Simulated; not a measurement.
# Be2Al5: what a guessed cell relaxes into

Where does this trial cell of Be2Al5 go when cell and atoms are let free?

Program: an electronic-structure code. Level of theory: DFT PBE, scalar-relativistic, plane waves, PAW. These are calculated values, not measurements.

## Step 1: The system as given

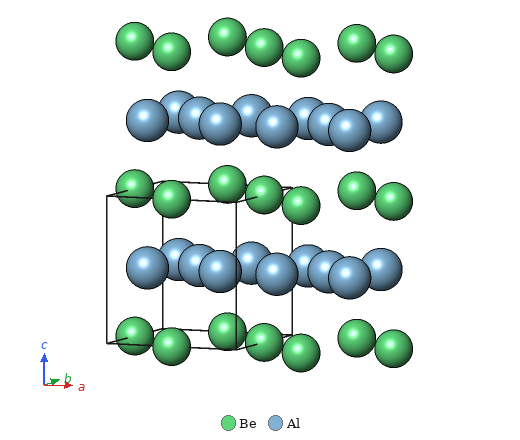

The starting structure, seen slightly off an axis (beryllium green, aluminium light blue). 2×1×2 cells are drawn. Atoms on the faces are drawn again on the opposite ones.

Structure file:

```xyz
7
Lattice="4.6384 0.0000 0.0000 0.0000 4.6384 0.0000 0.0000 0.0000 4.8838" Properties=species:S:1:pos:R:3 pbc="T T T"
Be    2.3192    0.0000    0.0000
Be    0.0000    2.3192    0.0000
Al    3.6229    3.6229    2.4419
Al    1.0155    1.0155    2.4419
Al    1.0155    3.6229    2.4419
Al    3.6229    1.0155    2.4419
Al    2.3192    2.3192    2.4419
```

A structure generator made this guess: random cell by space group and Wyckoff sites (P4/mmm, No. 123). The dimensions are guesses.

## Step 2: The guess as it stands, on a coarse mesh

File input.yaml:

```yaml
crystal:
  lattice:
    - [4.63838915, 0.0, 0.0]
    - [0.0, 4.63838915, 0.0]
    - [0.0, 0.0, 4.88375827]
  atoms:
    - { symbol: Be, position: [0.5, 0.0, 0.0] }
    - { symbol: Be, position: [0.0, 0.5, 0.0] }
    - { symbol: Al, position: [0.78107141, 0.78107141, 0.5] }
    - { symbol: Al, position: [0.21892859, 0.21892859, 0.5] }
    - { symbol: Al, position: [0.21892859, 0.78107141, 0.5] }
    - { symbol: Al, position: [0.78107141, 0.21892859, 0.5] }
    - { symbol: Al, position: [0.5, 0.5, 0.5] }
basis:
  ecutwfc: 420
kpoints:
  mp_grid: { grid: [4, 4, 4] }
hamiltonian:
  xc: pbe
scf:
  occupations: { method: gaussian, width: 0.1 }
  lower_state_search: "off"
output:
  forces: true
  stress: true
  eigenvalues: true
```

Launch:

```bash
$ dft run input.yaml --threads 1 --pin off --max-ram 2048MiB --backend cpu --events-out ev --progress --plain --runs-dir out
```

The log of the run, cut to the lines that bear on the results:

```text
[...]
SCF converged after 7 iterations
Free energy (F): -2847.804579 eV
[...]
E sigma→0 (E₀):  -2847.794134 eV
Entropy (-TS):   -0.020890 eV (-2.984 meV/atom)
Fermi energy:    6.829166 eV
[...]
--- Forces (eV/Å), atoms counted from 1 ---
  atom   1  Be     0.00000000     0.00000000     0.00000000
  atom   2  Be     0.00000000     0.00000000     0.00000000
  atom   3  Al     1.87579026     1.87579026     0.00000000
  atom   4  Al    -1.87579026    -1.87579026     0.00000000
  atom   5  Al    -1.87579026     1.87579026     0.00000000
  atom   6  Al     1.87579026    -1.87579026     0.00000000
  atom   7  Al     0.00000000     0.00000000     0.00000000
[...]
--- Stress (GPa, compression-positive) ---
      115.923783       0.000000       0.000000
        0.000000     115.923783       0.000000
        0.000000       0.000000     -16.083339
  P = ⅓ Tr σ = 71.9214 GPa (719.214 kbar)
--- Band table (eV; the first three rows and the last of 18) ---
  k-point 0: bands = ["-4.8781", "0.8076", "1.6952", "1.8341", "1.8341", "2.1166", "3.8801", "6.4939", "6.4939", "7.6391", "8.4659", "8.5534", "8.7304", "8.7304", "9.0442", "9.0442", "9.6098"]
[...]
```

Wall time 2.9 s (1 thread of Arm Neoverse V1, shared host); peak memory 0.32 GiB.

From the probe: pressure 71.9 GPa, largest force 2.65 eV/Å, gap on this mesh none (metal). A guess like this is first relaxed loosely on the coarse mesh.

(Part 1 of 4 ends here.)
